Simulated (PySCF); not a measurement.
# doublet C2H3N+ at 6 levels

Aim: a comparison of 6 runs (UHF/STO-3G, UHF/3-21G, UB3LYP/6-31G*, U-wB97X/def2-SVPD, UBHLYP/def2-SVPD, UCAM-B3LYP/def2-SVPD) of doublet C2H3N+. 

The calculation is run with PySCF 2.14.0.

3 further runs of the same task are left out: 3 set aside as unsound or not needed.

## Step 1: The molecule

C2H3N+ has 6 atoms, charge +1, and is taken as a doublet. SMILES of the parent species: `[C-]#[N+]C`. The coordinates come from a PBE0-D4/def2-TZVP relaxation. That shape belongs to the parent species and isn't relaxed for this state.

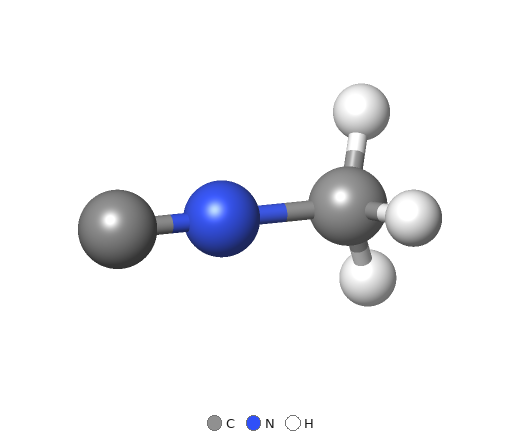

Viewed from a chosen angle; carbon grey, nitrogen blue, hydrogen white.

## Step 2: A single-point energy at UHF/STO-3G (run 1)

File job.py:

```python
from pyscf import gto, scf

mol = gto.M(
    atom='''
C    0.799440  -1.723200   0.884040
N    0.355210  -0.765800   0.392860
C   -0.182520   0.393390  -0.201820
H   -1.130780   0.156250  -0.686030
H    0.510850   0.783150  -0.948300
H   -0.352210   1.156210   0.559240
''',
    basis='sto-3g',
    max_memory=1860,
    charge=1,
    verbose=3,
    spin=1,
)

calc0 = scf.UHF(mol)
calc0.conv_tol = 1e-10
calc0.kernel()
if not calc0.converged:
    calc0 = calc0.newton().run(calc0.mo_coeff, calc0.mo_occ)

energy = calc0.e_tot
print('Final energy', energy)
```

Run with:

```
$ OMP_NUM_THREADS=1 python job.py
```

Output:

```text
converged SCF energy = -129.936434965732  <S^2> = 1.2610112  2S+1 = 2.4584639
Final energy -129.9364349657322
```

It took 0.68 s on 1 thread of Arm Neoverse V1, shared host; peak memory 0.1 GiB.

## Step 3: A single-point energy at UHF/3-21G (run 2)

File input.py:

```python
from pyscf import gto, scf

mol = gto.M(
    atom='''
C    0.799440  -1.723200   0.884040
N    0.355210  -0.765800   0.392860
C   -0.182520   0.393390  -0.201820
H   -1.130780   0.156250  -0.686030
H    0.510850   0.783150  -0.948300
H   -0.352210   1.156210   0.559240
''',
    basis='3-21g',
    max_memory=1860,
    charge=1,
    spin=1,
    verbose=3,
)

mf = scf.UHF(mol)
mf.conv_tol = 1e-10
mf.kernel()
if not mf.converged:
    mf = mf.newton().run(mf.mo_coeff, mf.mo_occ)

energy = mf.e_tot
print('E = %.10f Eh' % energy)
```

Run with:

```
$ OMP_NUM_THREADS=1 python input.py
```

Output:

```text
converged SCF energy = -130.797373666351  <S^2> = 1.2109664  2S+1 = 2.4174089
E = -130.7973736664 Eh
```

It took 0.72 s on 1 thread of Arm Neoverse V1, shared host; peak memory 0.1 GiB.

Runs 3 to 5 aren't shown in full; the table further down has their settings and results.

## Step 4: The energy at UCAM-B3LYP/def2-SVPD (run 6)

File input.py:

```python
from pyscf import gto, dft

mol = gto.M(
    atom=[
    ('C', (0.799440, -1.723200, 0.884040)),
    ('N', (0.355210, -0.765800, 0.392860)),
    ('C', (-0.182520, 0.393390, -0.201820)),
    ('H', (-1.130780, 0.156250, -0.686030)),
    ('H', (0.510850, 0.783150, -0.948300)),
    ('H', (-0.352210, 1.156210, 0.559240)),
],
    spin=1,
    max_memory=1860,
    basis='def2-svpd',
    verbose=3,
    charge=1,
)

mf = dft.UKS(mol)
mf.xc = 'cam-b3lyp'
mf.grids.level = 5
mf.conv_tol = 1e-10
mf.kernel()
if not mf.converged:
    mf = mf.newton().run(mf.mo_coeff, mf.mo_occ)

e_tot = mf.e_tot
print('Final energy', e_tot)
```

Run with:

```
$ OMP_NUM_THREADS=1 python input.py
```

Output:

```text
converged SCF energy = -132.13596212425  <S^2> = 0.78561272  2S+1 = 2.0353012
Final energy -132.13596212424952
```

It took 28 s on 1 thread of Arm Neoverse V1, shared host; peak memory 0.42 GiB.

## Step 5: Overview of the runs

```
run                                level  integration grid  energy (Eh)  HOMO energy (eV)  LUMO energy (eV)   ⟨S²⟩  wall time
  1                           UHF/STO-3G                 –  -129.936435            -20.69             -5.47  1.261     0.68 s
  2                            UHF/3-21G                 –  -130.797374            -20.85             -7.18  1.211     0.72 s
  3  UB3LYP/6-31G* (spherical functions)                 5  -132.301727            -16.88            -14.01  0.780       13 s
  4                    U-wB97X/def2-SVPD                 5  -132.168452            -19.57            -12.27  0.793       27 s
  5                     UBHLYP/def2-SVPD                 5  -132.128753            -18.48            -12.32  0.805       24 s
  6                 UCAM-B3LYP/def2-SVPD                 5  -132.135962            -18.57            -12.49  0.786       28 s
```

## Step 6: Results

| quantity | value |
| --- | --- |
| run 6: total energy | -132.13596 Eh |
| run 6: HOMO energy (highest over α and β) | -18.57 eV |
| run 6: LUMO energy (lowest over α and β) | -12.49 eV |
| run 6: ⟨S²⟩ | 0.786 |

Totals of different functionals can't be ranked against each other. In run 1 the basis is minimal, so the values are rough. Spin contamination of the reference: run 1 ⟨S²⟩ = 1.26, run 2 ⟨S²⟩ = 1.21. All runs together took 92 s, the longest 28 s.
